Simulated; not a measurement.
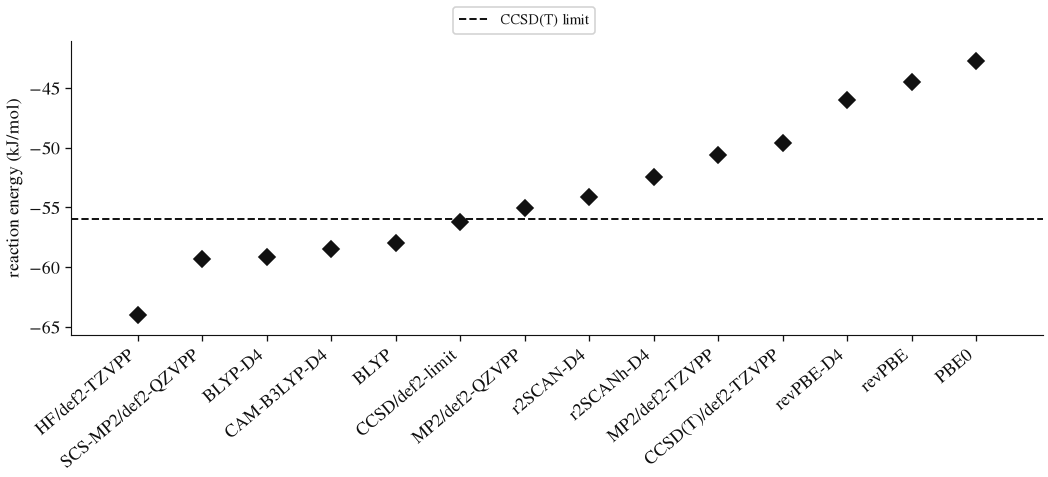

Electronic reaction energy of CH₅BInN ([InH2][B]1CN1) + SiH₄O (O[SiH3]) → InSiH₅O ([SiH3][O][InH2]) + CH₄BN (B1CN1) (SMILES in brackets) at several levels (functionals in def2-TZVPP unless a basis is named), isolated molecules at PBE0-D4 triple-zeta geometries, minima by their frequencies, no zero-point or thermal terms. The line is frozen-core CCSD(T) at the basis limit (MP2 extrapolated from triple and quadruple zeta, plus CCSD(T) less MP2 in a smaller set). No dispersion term is added to BLYP, revPBE and PBE0. The distance of SCS-MP2/def2-QZVPP, MP2/def2-QZVPP, MP2/def2-TZVPP and CCSD(T)/def2-TZVPP to the limit includes basis error. Core potentials past Kr. The limit lies 6.4 kJ/mol from CCSD(T)/def2-TZVPP, so the line itself is uncertain by a part of that.

**What range do the values span, the line included?**

From −64.0 kJ/mol (HF/def2-TZVPP) to −42.8 kJ/mol (PBE0).

**Give the values.**

| level | kJ/mol | less CCSD(T) limit |
| --- | --- | --- |
| HF/def2-TZVPP | −64.0 | −8.0 |
| SCS-MP2/def2-QZVPP | −59.3 | −3.3 |
| BLYP-D4 | −59.2 | −3.2 |
| CAM-B3LYP-D4 | −58.5 | −2.6 |
| BLYP | −58.0 | −2.1 |
| CCSD/def2-limit | −56.2 | −0.2 |
| MP2/def2-QZVPP | −55.0 | 0.9 |
| r2SCAN-D4 | −54.1 | 1.8 |
| r2SCANh-D4 | −52.4 | 3.5 |
| MP2/def2-TZVPP | −50.6 | 5.4 |
| CCSD(T)/def2-TZVPP | −49.6 | 6.4 |
| revPBE-D4 | −46.0 | 10.0 |
| revPBE | −44.5 | 11.5 |
| PBE0 | −42.8 | 13.2 |
| CCSD(T) limit | −56.0 | 0.0 |

Note: outer-core shells are correlated without core-valence functions, which makes the correlated values less sure; spin-orbit coupling is left out, and with In it can shift these values.
